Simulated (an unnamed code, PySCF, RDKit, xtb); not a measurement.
**AlSiNH8O3: which of the isomers drawn lies lowest?**

Which of a sample of isomers of AlSiNH8O3 is the most stable in the gas at 298.15 K, and what are its properties? The sample is small against all isomers, and the most stable one of this formula need not be in it.

Plan: many cheap relaxations first (GFN2-xTB), then density-functional screening, relaxation at PBE0-D4/def2-SVP, vibrations (at GFN2-xTB) and a final energy. The numbers are computed, not measured.

4 further runs of the same task are left out: 4 set aside as unsound or not needed.

## (1) Candidates

Isomers were drawn by moving bonds and hydrogen atoms under normal valences; this is a sample, not all of them. O–O, O–halogen and N–halogen bonds and N–N–N chains are not drawn. That gives 12 candidates.

| label | SMILES | spin |
| --- | --- | --- |
| c077 | O[SiH2][NH2+][AlH-]([OH])[OH] | singlet |
| c156 | [OH][Al-]([OH])([OH])[NH2+][SiH3] | singlet |
| c192 | O[NH2+][Al@H-]([OH])[O][SiH3] | singlet |
| c210 | [OH][AlH2-][O][NH2+]O[SiH3] | singlet |
| c398 | [NH3+][O][Al@H-]([OH])[O][SiH3] | singlet |
| c514 | [OH][AlH2-][N@H+](O)O[SiH3] | singlet |
| c607 | O[SiH2][N@H+](O)[O][AlH3-] | singlet |
| c732 | [OH][AlH2-][O][NH2+][SiH2]O | singlet |
| c740 | O[SiH2]O[N@H+](O)[AlH3-] | singlet |
| c882 | [OH][AlH2-][O][N@H+](O)[SiH3] | singlet |
| c906 | [OH][AlH-]([OH])[O][NH2+][SiH3] | singlet |
| c928 | O[N@H+]([SiH3])[AlH-]([OH])[OH] | singlet |

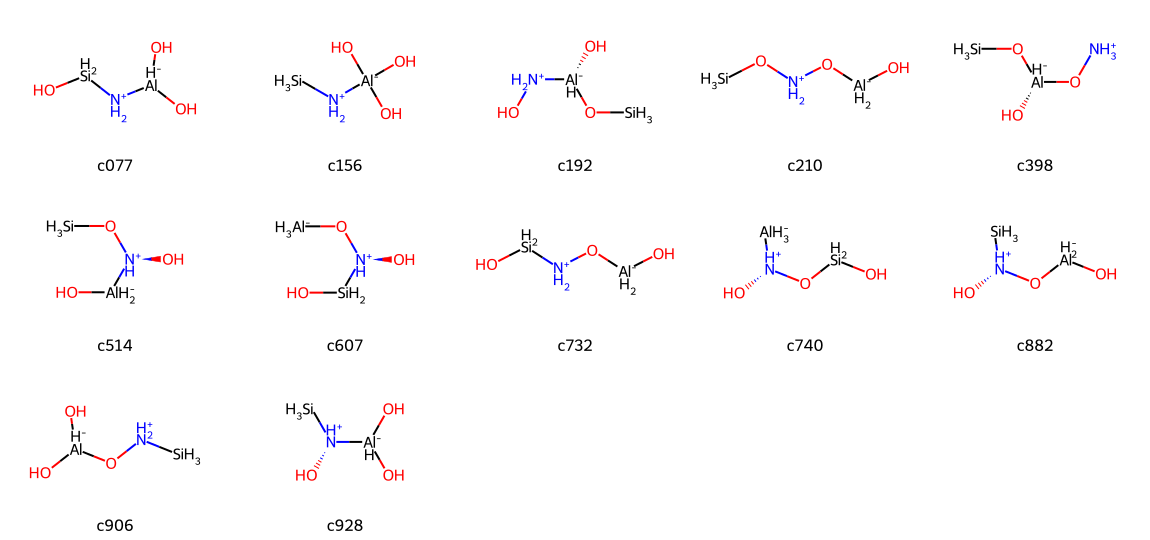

Structural formulas of the candidates.

Candidates are built by distance geometry, with a force field where one applies, in up to four conformers (letters a to d).

## (2) Search with GFN2-xTB

All 78 starts are relaxed the same way. One of them, c070b (drawn by moving bonds of c364a, generation 2, embedded by distance geometry and UFF), in full:

start.xyz

```xyz
14
c070b
Al     1.868104     0.638046    -0.356299
N     -1.140515    -1.274061    -1.350361
O     -2.504435     0.737665     0.231908
O      0.099420     1.245758    -0.600014
O      3.016678     1.932103    -0.827651
Si    -0.931301     0.031468    -0.084520
H     -0.227601    -1.751126    -1.372309
H     -1.321299    -0.799569    -2.254653
H     -1.931653    -1.873592    -1.047632
H     -0.489129    -0.582623     1.231271
H     -2.747996     1.108643    -0.665340
H      2.081166     0.264585     1.153206
H      2.096120    -0.680367    -1.309512
H      2.883030     2.085602    -1.791189
```

The run is started by

```console
xtb start.xyz --gfn 2 --opt
```

Standard output, cut to the lines that bear on the results:

```text
* xtb version 6.7.1
[...]
          :  # basis functions                  44          :
[...]
          :  # electrons                        38          :
[...]
          :  Hamiltonian                  GFN2-xTB          :
[...]
          :  net charge                          0          :
          :  unpaired electrons                  0          :
[...]
   *** convergence criteria satisfied after 14 iterations ***
[...]
   *** GEOMETRY OPTIMIZATION CONVERGED AFTER 52 ITERATIONS ***
[...]
   *** convergence criteria satisfied after 3 iterations ***
[...]
         ::                     SUMMARY                     ::
         :::::::::::::::::::::::::::::::::::::::::::::::::::::
         :: total energy             -22.234751969932 Eh    ::
         :: gradient norm              0.000673709894 Eh/a0 ::
         :: HOMO-LUMO gap              4.368751834385 eV    ::
         ::.................................................::
         :: SCC energy               -22.405681053524 Eh    ::
         :: -> isotropic ES            0.145453116110 Eh    ::
         :: -> anisotropic ES          0.009599977574 Eh    ::
         :: -> anisotropic XC         -0.006390800754 Eh    ::
         :: -> dispersion             -0.009656282179 Eh    ::
         :: repulsion energy           0.170929083592 Eh    ::
         :: add. restraining           0.000000000000 Eh    ::
         :: total charge               0.000000000000 e     ::
         :::::::::::::::::::::::::::::::::::::::::::::::::::::
[...]
        19        2.0000           -0.3401156              -9.2550 (HOMO)
        20                         -0.1795670              -4.8863 (LUMO)
[...]
          | TOTAL ENERGY              -22.234751969932 Eh   |
          | GRADIENT NORM               0.000673709894 Eh/α |
          | HOMO-LUMO GAP               4.368751834385 eV   |
           -------------------------------------------------
[...]
```

## (3) What the search left

78 of the 78 relaxations converged; 16 ended on a minimum already found. 62 distinct structures remain, the lowest 22 here:

```
label  start                          SMILES after     spin  energy (kcal/mol)           note
c648a  drawn          [NH3+][AlH-]([OH])[O][SiH2]O  singlet                0.0               
c648b  drawn          [NH3+][AlH-]([OH])[O][SiH2]O  singlet                1.8               
c863b  drawn      [NH3+][Al-]([OH])([OH])[O][SiH3]  singlet                5.7               
c103a  drawn       [NH3][SiH2][O][AlH]([OH])[OH] ‡  singlet               12.1               
c077d  drawn         O[SiH2][NH2+][AlH-]([OH])[OH]  singlet               12.7               
c103b  drawn       [NH3][SiH2][O][AlH]([OH])[OH] ‡  singlet               14.2               
c070b  drawn       [NH3][SiH]([OH])[O][AlH2][OH] ‡  singlet               17.0               
c070a  drawn       [NH3][SiH]([OH])[O][AlH2][OH] ‡  singlet               17.3               
c077b  drawn         O[SiH2][NH2+][AlH-]([OH])[OH]  singlet               18.3               
c077c  drawn         O[SiH2][NH2+][AlH-]([OH])[OH]  singlet               19.4               
c077a  drawn         O[SiH2][NH2+][AlH-]([OH])[OH]  singlet               19.4               
c364a  drawn            [OH][AlH2-][NH2+][SiH](O)O  singlet               19.8               
c364b  drawn            [OH][AlH2-][NH2+][SiH](O)O  singlet               19.9               
c156b  drawn     [OH][Al-]([OH])([OH])[NH2+][SiH3]  singlet               28.1               
c156c  drawn     [OH][Al-]([OH])([OH])[NH2+][SiH3]  singlet               28.5               
c056b  drawn     [NH3+][SiH2][Al-]([OH])([OH])[OH]  singlet               54.1               
c436b  drawn           [NH3+][AlH-]([OH])[SiH](O)O  singlet               55.9               
c436a  drawn           [NH3+][AlH-]([OH])[SiH](O)O  singlet               56.0               
c906a  drawn     [NH2][O]([SiH3])[AlH]([OH])[OH] ‡  singlet               65.6  bonds changed
c732a  drawn      [NH2][O]([AlH2][OH])[SiH2][OH] ‡  singlet               66.6  bonds changed
c143b  drawn  [H][H][AlH]([OH])[O][SiH2][O][NH2] ‡  singlet               66.9  bonds changed
c732c  drawn      [NH2][O]([AlH2][OH])[SiH2][OH] ‡  singlet               69.6  bonds changed
```

‡ marks the bonded skeleton alone, with all bonds drawn single: no Lewis structure was assigned that passes a check against the bond lengths.

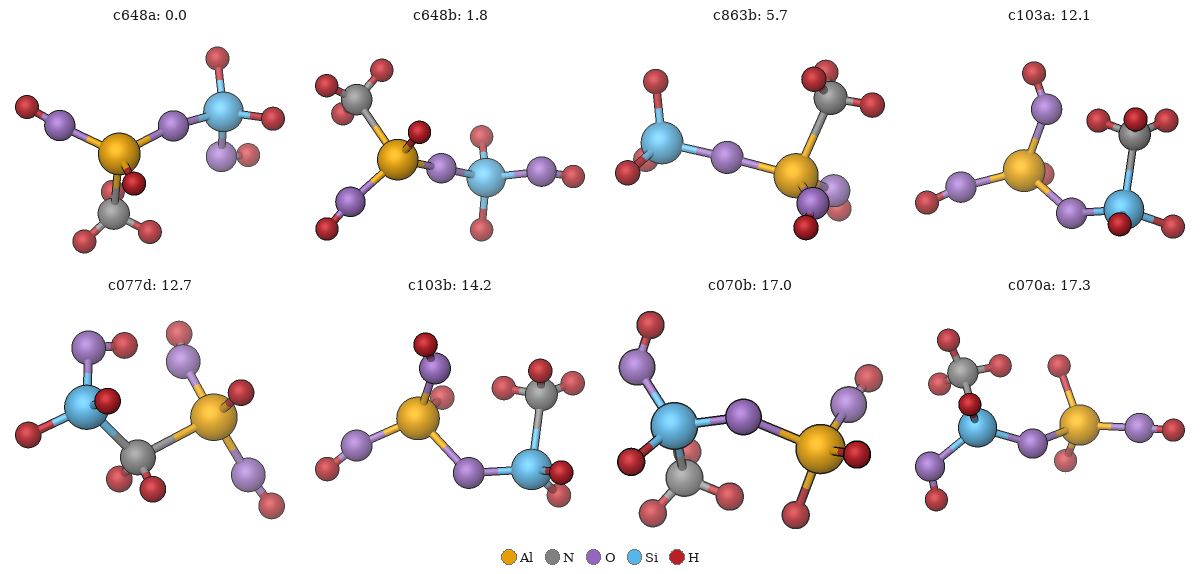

The 8 lowest minima that did not fall apart, with their GFN2-xTB energies in kcal/mol.

## (4) Second filter: single points

A choice of the minima (the low ones first, few conformers of a pattern, up to a cap) and the lowest that fell apart get a single point at r2SCAN-D4/def2-SVP on the tight-binding geometry, and one at HF/STO-3G for comparison. The lowest singlets are also tried as triplets at the same geometry (label ending in t). Within 30 kcal/mol but not screened, among others: c077c, c077a, c364b, c156c. The first, c156b:

input.yaml

```yaml
basis:
  gaussian: {orbitals: def2-SVP}
crystal:
  periodic: [false, false, false]
  atoms:
    - symbol: Al
      position_ang: [-2.127688, 0.845370, -0.922367]
    - symbol: "N"
      position_ang: [-0.861391, -0.700261, -0.261298]
    - symbol: O
      position_ang: [-0.983057, 2.020386, -1.242575]
    - symbol: O
      position_ang: [-2.836187, 0.054472, -2.217460]
    - symbol: O
      position_ang: [-3.002856, 0.922365, 0.503484]
    - symbol: Si
      position_ang: [0.619683, -1.133340, -1.113224]
    - symbol: H
      position_ang: [-0.602986, 2.821490, -0.919648]
    - symbol: H
      position_ang: [-2.800873, 0.049376, -3.160843]
    - symbol: H
      position_ang: [-3.862812, 0.890513, 0.889917]
    - symbol: H
      position_ang: [-1.545850, -1.446308, -0.227967]
    - symbol: H
      position_ang: [-0.712677, -0.396682, 0.693765]
    - symbol: H
      position_ang: [1.535537, -0.007011, -0.984893]
    - symbol: H
      position_ang: [0.259281, -1.470763, -2.484662]
    - symbol: H
      position_ang: [1.154549, -2.314172, -0.414368]
scf: {lower_state_search: "off"}
output: {orbitals: {seedname: orbitals}}
hamiltonian: {xc: r2scan, dispersion: d4}
```

The run is started by

```console
dft run input.yaml --threads 2 --pin off --max-ram 6090MiB --events-out events.jsonl --progress --plain --runs-dir runs
```

Standard output, cut to the lines that bear on the results:

```text
Warning: RAYON_NUM_THREADS=2 ignored (pool sized by the plan → 2); use --threads N
Functional definition: r2SCAN
  name "r2SCAN"
[...]
1454 factors; their error is unknown
[...]
mean field -22225.68039759 eV, -816.7786895043 hartree, gradient 9.8e-7 eV, S^2 0.000000; 0 other end points of the search recorded, 0 dependent functions left out
reference -22225.68041141 eV, -816.7786900121 hartree; 33, 33 occupied and 99, 99 virtual orbitals, 1454 factors
Total energy: -22225.76298695 eV, -816.7817246071 hartree
Checks for a lower state left out: stability, starts, cluster_reference, orbital_swaps, neighbouring_geometries, increment
```

Run time: 3.6 s. Hardware: 2 threads of Arm Neoverse V1, shared host; peak memory 0.17 GiB.

Relative energies in kcal/mol, each column from its lowest structure that stays in one piece:

| label | SMILES | spin | GFN2-xTB | HF/STO-3G | r2SCAN-D4/def2-SVP |
| --- | --- | --- | --- | --- | --- |
| c863b | [NH3+][Al-]([OH])([OH])[O][SiH3] | singlet | 5.7 | 0.0 | 0.0 |
| c648a | [NH3+][AlH-]([OH])[O][SiH2]O | singlet | 0.0 | 7.4 | 7.6 |
| c648b | [NH3+][AlH-]([OH])[O][SiH2]O | singlet | 1.8 | 9.3 | 10.0 |
| c103a | [NH3][SiH2][O][AlH]([OH])[OH] ‡ | singlet | 12.1 | 20.1 | 21.6 |
| c156b | [OH][Al-]([OH])([OH])[NH2+][SiH3] | singlet | 28.1 | 1.6 | 21.8 |
| c077d | O[SiH2][NH2+][AlH-]([OH])[OH] | singlet | 12.7 | 14.2 | 26.1 |
| c103b | [NH3][SiH2][O][AlH]([OH])[OH] ‡ | singlet | 14.2 | 58.3 | 33.1 |
| c070a | [NH3][SiH]([OH])[O][AlH2][OH] ‡ | singlet | 17.3 | 57.7 | 34.2 |
| c070b | [NH3][SiH]([OH])[O][AlH2][OH] ‡ | singlet | 17.0 | 56.7 | 34.2 |
| c364a | [OH][AlH2-][NH2+][SiH](O)O | singlet | 19.8 | 23.8 | 34.4 |
| c077b | O[SiH2][NH2+][AlH-]([OH])[OH] | singlet | 18.3 | 31.2 | 36.5 |
| c863bt | [NH3+][Al-]([OH])([OH])[O][SiH3] | triplet | – | – | 148.4 |
| c942b | [H][H].[NH2][O][AlH]([OH])[SiH][OH] ‡ | singlet | 110.7 | 155.5 | 169.8 |
| c648at | [NH3+][AlH-]([OH])[O][SiH2]O | triplet | – | – | 169.9 |

‡ marks the bonded skeleton alone, with all bonds drawn single: no Lewis structure was assigned that passes a check against the bond lengths.

Measured from c863b, GFN2-xTB misplaces c103b by 25 kcal/mol against r2SCAN-D4/def2-SVP, so minima dropped on its energies alone could hide the lowest isomer.

## (5) Patterns that tight binding lost

Some ordinary bonding patterns rearranged or fell apart under GFN2-xTB. Their starts are relaxed at r2SCAN-D4/def2-SVP instead (label ending in r). The first, c514ar:

input.yaml

```yaml
crystal:
  periodic: [false, false, false]
  atoms:
    - {symbol: Al, position_ang: [-1.509282, -0.833012, 2.193713]}
    - {symbol: N, position_ang: [-0.763473, -0.654573, 0.420476]}
    - {symbol: O, position_ang: [-3.107336, -1.714883, 2.105249]}
    - {symbol: O, position_ang: [0.408991, -0.057670, 0.546166]}
    - {symbol: O, position_ang: [-1.609865, 0.132848, -0.260095]}
    - {symbol: Si, position_ang: [-1.303287, 0.008035, -1.982920]}
    - {symbol: H, position_ang: [-3.470649, -1.671825, 3.058111]}
    - {symbol: H, position_ang: [-1.744226, 0.653824, 2.787524]}
    - {symbol: H, position_ang: [-0.496817, -1.688737, 3.105817]}
    - {symbol: H, position_ang: [-0.695567, -1.654727, -0.007391]}
    - {symbol: H, position_ang: [1.110158, -0.749878, 0.742898]}
    - {symbol: H, position_ang: [0.128909, 0.393247, -2.208109]}
    - {symbol: H, position_ang: [-1.506553, -1.402692, -2.410989]}
    - {symbol: H, position_ang: [-2.146481, 0.911660, -2.758510]}
basis:
  gaussian: {orbitals: def2-SVP}
total_charge: 0
hamiltonian: {xc: r2scan, dispersion: d4}
scf: {lower_state_search: off}
relax: {f_tol: 0.01}
output: {orbitals: {seedname: orbitals}}
```

The run is started by

```console
dft run input.yaml --threads 2 --pin off --max-ram 6090MiB --events-out events.jsonl --progress --plain --runs-dir runs
```

Standard output, cut to the lines that bear on the results:

```text
Warning: RAYON_NUM_THREADS=2 ignored (pool sized by the plan → 2); use --threads N
[...]
[... 2 set-up lines as earlier in the session ...]
[...]
1454 factors; their error is unknown
[...]
mean field -22217.78250764 eV, -816.4884474018 hartree, gradient 3.5e-6 eV, S^2 0.000000; 0 other end points of the search recorded, 0 dependent functions left out
[...]
reference -22217.78252200 eV, -816.4884479296 hartree; 33, 33 occupied and 99, 99 virtual orbitals, 1454 factors
[...]
Atom 10 at     0.266338    -1.142235     0.853117 Å, force     0.000680    -0.000237    -0.003150 eV/Å
Atom 11 at     0.594078     0.629810    -1.628351 Å, force    -0.001160    -0.001364     0.000104 eV/Å
Atom 12 at    -0.828147    -0.996706    -2.788188 Å, force     0.000934     0.002053     0.001090 eV/Å
Atom 13 at    -1.519748     1.350515    -2.616120 Å, force    -0.001029    -0.000785    -0.000437 eV/Å
Dipole moment:    -0.102816    -0.162063    -0.476837 e Å
Checks for a lower state left out: stability, starts, cluster_reference, orbital_swaps, neighbouring_geometries, increment
```

Run time: 2.1 min. Hardware: 2 threads of Arm Neoverse V1, shared host; peak memory 0.17 GiB.

Energies at r2SCAN-D4/def2-SVP after that relaxation, from the lowest structure of the screen (which was not relaxed at this level):

```
 label                       SMILES     spin  energy (kcal/mol)
c514ar  [OH][AlH2-][N@H+](O)O[SiH3]  singlet              163.2
c732ar  [OH][AlH2-][O][NH2+][SiH2]O  singlet              102.0
```

[end of part 1 of 3]
